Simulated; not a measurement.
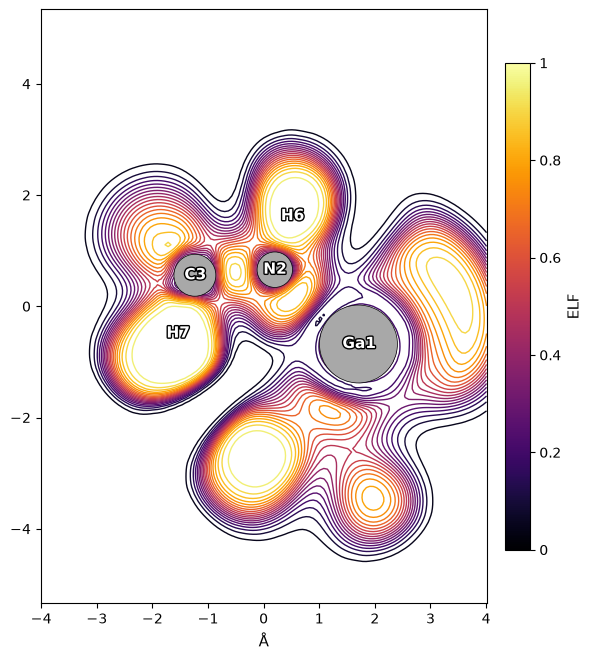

Figure. C₂H₈GaN. ELF on the plane of atoms Ga1, N2 and H6. Grey discs cover the atomic cores.

A transition-state structure; geometry: PBE0-D4/def2-TZVP.

Level of theory: RKS PBE0-D4/def2-TZVPP.

```tsv
atom	x (Å)	y (Å)	z (Å)
Ga	-0.9783	-0.8102	1.0455
N	0.9278	-0.6590	0.4208
C	1.6379	0.2805	-0.4308
H	0.4653	-0.6414	1.8640
C	-2.1003	0.2653	-0.1953
H	1.4877	-1.4789	0.6288
H	1.0202	1.1664	-0.5915
H	1.8498	-0.1546	-1.4157
H	2.5889	0.6053	0.0035
H	-3.1343	0.3480	0.1402
H	-1.6785	1.2720	-0.2816
H	-2.0864	-0.1935	-1.1880
```

> What does the map show?

- The section cuts through Ga, N, C and H sites.
- C–N (1.45 Å): the ELF peaks at about 0.90 between the atoms (localised, covalent bonding).
- Ga–N (2.01 Å): the ELF peaks at about 0.90 in the valence shell of N, 0.6 Å from its nucleus, and is about 0.30 at the midpoint.
- N–H (1.01 Å): the ELF climbs to about 1 towards the hydrogen, as it does in any bond to H (a covalent bond by its length).
- C–H (1.09 Å): the ELF climbs to about 1 towards the hydrogen: a covalent bond by its length.

Run time: the PBE0-D4/def2-TZVPP run behind this (12 atoms in its input) took 1.9 s (wall time) on 8 threads of Arm Neoverse V1. Command: `dft run in.yaml --threads 8 --pin off --events-out ev --progress --plain --max-ram 19148MiB`. The host was shared, and the program was a development build.
